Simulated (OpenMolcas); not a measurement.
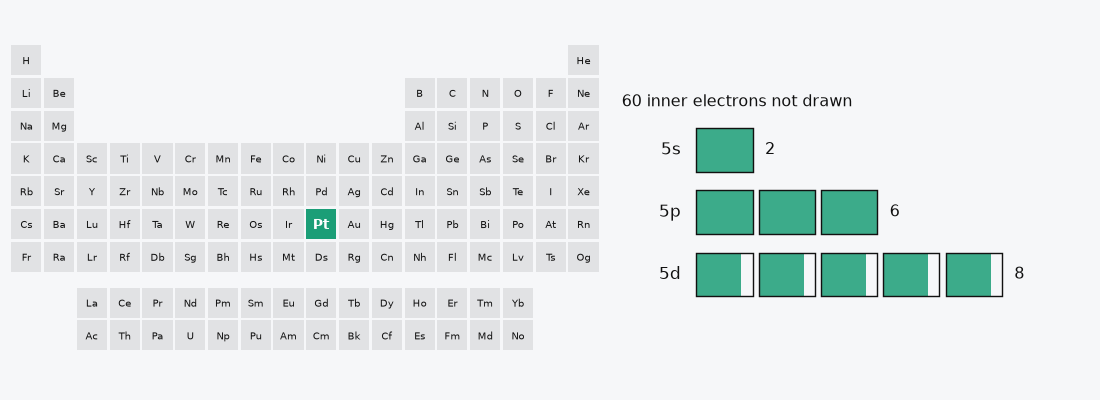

**Figure 1.** Left, the place of platinum in the periodic table; right, the outer shells of the leading configuration of the lowest level: a box for each of the 2l + 1 orbitals, shaded by the share of the shell that is filled, with the electron count at the right.

## Multiconfigurational calculation, with input and output: Pt²⁺ complex

- system: Pt²⁺ with 4 ligands (O; square, 1.95 Å), neutralised by 4 outer point charges of +1.5 e, whose field is part of the energies.
- method: state-averaged SS-CASPT2, IPEA shift 0.25, imaginary shift 0.1 hartree, closed shells 5s 5p of the metal and the valence shells of the ligands correlated, active space 8 electrons in the shell 5d, basis ANO-RCC-VTZP on the metal and ANO-RCC-VDZP on the ligands, DKH2 scalar Hamiltonian, spin-orbit coupling by RASSI with atomic mean-field integrals (OpenMolcas)

### The input
```
&GATEWAY
Coord
5

Pt 0.0 0.0 0.0
O 1.950000 0.000000 0.000000
O 0.000000 1.950000 0.000000
O -1.950000 0.000000 0.000000
O 0.000000 -1.950000 0.000000
Basis=Pt.ANO-RCC-VTZP,O.ANO-RCC-VDZP
Group=XYZ
NoMove
AngMom=0.0 0.0 0.0
AMFI
RICD
XField
2 Angstrom 0
5.150000 0.000000 0.000000 1.500000
0.000000 5.150000 0.000000 1.500000
&SEWARD
&RASSCF
FileOrb=start.orb
Symmetry=1
Spin=3
nActEl=8 0 0
Inactive=25 29
Ras2=5 0
CIRoot=10 10 1
SDav=10
CIMx=300
Iter=150 100
PrWF=0.3
OrbListing=Nothing
MaxOrb=0
LevShft=1.0
>>> COPY $Project.JobIph JOB001
&RASSCF
FileOrb=start.orb
Symmetry=1
Spin=1
nActEl=8 0 0
Inactive=25 29
Ras2=5 0
CIRoot=15 15 1
SDav=15
CIMx=300
Iter=150 100
PrWF=0.3
OrbListing=Nothing
MaxOrb=0
LevShft=1.0
>>> COPY $Project.JobIph JOB002
&RASSI
NrOfJobIphs=2 10 15
1 2 3 4 5 6 7 8 9 10
1 2 3 4 5 6 7 8 9 10 11 12 13 14 15
IphNames
JOB001
JOB002
EJob
SpinOrbit
DIPRint=1.0
SOCoupling=1000.0
Subsets=2
Property=9
'ANGMOM' 1 'ANGMOM' 2 'ANGMOM' 3 'MLTPL  1' 1 'MLTPL  1' 2 'MLTPL  1' 3
'AMFI' 1 'AMFI' 2 'AMFI' 3
SOProperty=3
'ANGMOM' 1 'ANGMOM' 2 'ANGMOM' 3
>>> COPY JOB001 $Project.JobIph
&CASPT2
Multistate=10 1 2 3 4 5 6 7 8 9 10
NoMult
Frozen=16 18
IPEA=0.25
Imaginary=0.1
MaxIter=60
WThr=0.0 0.3 0.05
PrWF=0.5
NoMix
>>> COPY JOB002 $Project.JobIph
&CASPT2
Multistate=15 1 2 3 4 5 6 7 8 9 10 11 12 13 14 15
NoMult
Frozen=16 18
IPEA=0.25
Imaginary=0.1
MaxIter=60
WThr=0.0 0.3 0.05
PrWF=0.5
NoMix
```

The file start.orb holds starting orbitals from an earlier step. A driver script formed the levels outside the program, from RASSI's spin-orbit matrix and the CASPT2 energies (for multi-state variants, the effective Hamiltonian), averaged over the components of each term or state. The log and the time are those of the CASPT2 step.

Command:
```bash
OMP_NUM_THREADS=1 MOLCAS_MEM=2457 MOLCAS_PROJECT=a pymolcas a.inp > a.log  # once for each step of the input, in one work folder
```

### The program's output (extracts)
```
--- CASPT2 ---
Orbital specifications:
      -----------------------

      Symmetry species                           1   2
                                                ag  au
      Frozen orbitals                           16  18
      Inactive orbitals                          9  11
      Active orbitals                            5   0
      Secondary orbitals                        40  41
      Deleted orbitals                           0   0
      Number of basis functions                 70  70
Type of calculation                        SS-CASPT2
      Fock operator                              state-specific
      IPEA shift                                 0.25
      Real shift                                 0.00
      Imaginary shift                            0.10
      The input orbitals will be transformed to quasi-canonical
Reference energy:      -18696.6470657534
      E2 (Non-variational):      -1.5467563755
      Shift correction:          -0.0022255737
      E2 (Variational):          -1.5489819492
      Total energy:          -18698.1960477025
      Residual norm:              0.0000002662
      Reference weight:           0.66999
      Contributions to the CASPT2 correlation energy
      Active & Virtual Only:         -0.1826069039
      One Inactive Excited:          -0.3584400850
      Two Inactive Excited:          -1.0057093866
Reference energy:      -18696.6382521385
      E2 (Non-variational):      -1.5431270705
      Shift correction:          -0.0021461172
      E2 (Variational):          -1.5452731876
      Total energy:          -18698.1835253261
      Residual norm:              0.0000009501
      Reference weight:           0.67083
      Contributions to the CASPT2 correlation energy
      Active & Virtual Only:         -0.1754730553
      One Inactive Excited:          -0.3622809270
      Two Inactive Excited:          -1.0053730882
::    CASPT2 Root  1     Total energy: -18698.19604770
::    CASPT2 Root  2     Total energy: -18698.18352533
::    CASPT2 Root  3     Total energy: -18698.18352534
::    CASPT2 Root  4     Total energy: -18698.10142267
::    CASPT2 Root  5     Total energy: -18698.06752926
::    CASPT2 Root  6     Total energy: -18698.06752924
::    CASPT2 Root  7     Total energy: -18698.03645476
::    CASPT2 Root  8     Total energy: -18697.98811357
::    CASPT2 Root  9     Total energy: -18697.94309424
::    CASPT2 Root 10     Total energy: -18697.94309413
--- CASPT2 ---
Orbital specifications:
      -----------------------

      Symmetry species                           1   2
                                                ag  au
      Frozen orbitals                           16  18
      Inactive orbitals                          9  11
      Active orbitals                            5   0
      Secondary orbitals                        40  41
      Deleted orbitals                           0   0
      Number of basis functions                 70  70
Type of calculation                        SS-CASPT2
      Fock operator                              state-specific
      IPEA shift                                 0.25
      Real shift                                 0.00
      Imaginary shift                            0.10
      The input orbitals will be transformed to quasi-canonical
Reference energy:      -18696.7354941063
      E2 (Non-variational):      -1.5496479827
      Shift correction:          -0.0022403294
      E2 (Variational):          -1.5518883121
      Total energy:          -18698.2873824183
      Residual norm:              0.0000001540
      Reference weight:           0.67257
      Contributions to the CASPT2 correlation energy
      Active & Virtual Only:         -0.1796428909
      One Inactive Excited:          -0.3682340094
      Two Inactive Excited:          -1.0017710823
Reference energy:      -18696.6247796807
      E2 (Non-variational):      -1.5602245033
      Shift correction:          -0.0022778616
      E2 (Variational):          -1.5625023648
      Total energy:          -18698.1872820455
      Residual norm:              0.0000001257
      Reference weight:           0.66624
      Contributions to the CASPT2 correlation energy
      Active & Virtual Only:         -0.1741889007
      One Inactive Excited:          -0.3840152071
      Two Inactive Excited:          -1.0020203954
::    CASPT2 Root  1     Total energy: -18698.28738242
::    CASPT2 Root  2     Total energy: -18698.18728205
::    CASPT2 Root  3     Total energy: -18698.16633653
::    CASPT2 Root  4     Total energy: -18698.16633643
::    CASPT2 Root  5     Total energy: -18698.09194480
::    CASPT2 Root  6     Total energy: -18698.05559880
::    CASPT2 Root  7     Total energy: -18698.04621778
::    CASPT2 Root  8     Total energy: -18698.04621777
::    CASPT2 Root  9     Total energy: -18698.01692432
::    CASPT2 Root 10     Total energy: -18698.02435429
::    CASPT2 Root 11     Total energy: -18697.98929664
::    CASPT2 Root 12     Total energy: -18697.98776076
::    CASPT2 Root 13     Total energy: -18697.92003464
::    CASPT2 Root 14     Total energy: -18697.92003383
::    CASPT2 Root 15     Total energy: -18697.80172821
```

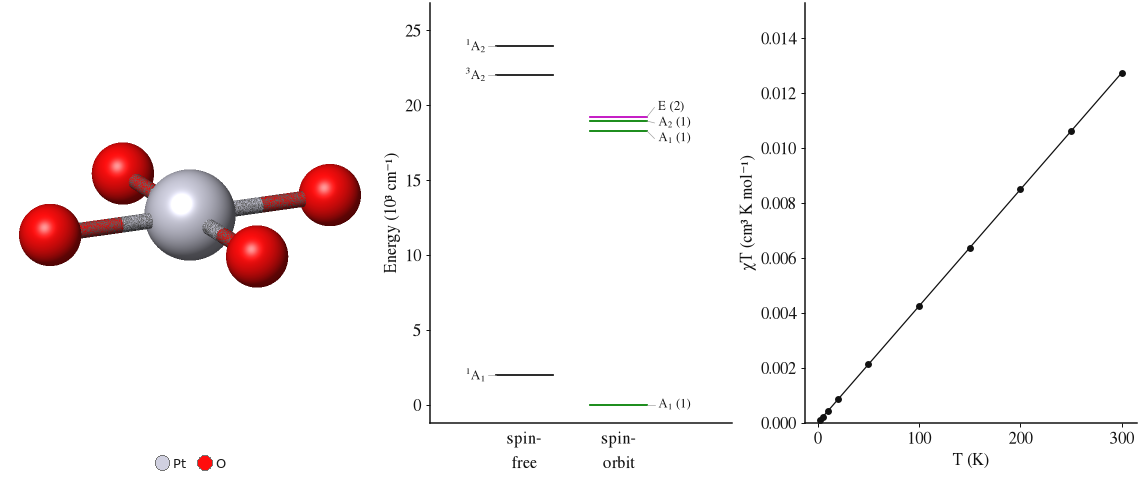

**Figure 2.** Pt²⁺ (5d⁸) with 4 ligands, O²⁻, at 1.95 Å (arrangement: square, D4h), neutralised by outer point charges of +1.5 e, and its levels and susceptibility. Labels give the representation in O, Td, D4 or D3 as the site allows (double group for half-integer spin) where it could be assigned and, in brackets, the degeneracy; spin-free states, where drawn, share the zero of the spin-orbit levels. Powder susceptibility by Van Vleck's formula. The ground level is A₁, non-degenerate, 92 % from states of spin multiplicity 1. The next level lies at 18,300 cm⁻¹ (A₁). The lowest spin-free state is ¹A₁; of the same spin there follows at 22,000 cm⁻¹ (¹A₂) above it. χT is close to 0 cm³ K mol⁻¹ at 2 K and 0.0127 at 300 K, an effective moment of 0.32 μB.

### Results in brief

| quantity | value |
| --- | --- |
| outcome | converged |
| energy of the lowest spin-free term | −18698.28738 hartree |
| energy of the lowest spin-orbit level | −18698.29636 hartree |
| CASPT2 correlation energy | −1.5519 hartree |
| largest spread among components of a term | 0.2 cm⁻¹ |
| lowest reference weight | 0.646 |
| hardware | 1 thread of Arm Neoverse V2, 24 GiB of memory available, shared host |
| wall time | 52 s |
| peak memory | 0.59 GiB |

### Remarks

Caveats: bare point charges leave oxide and sulfide ligands too diffuse, field too small; distances are set from ionic radii, not optimised.
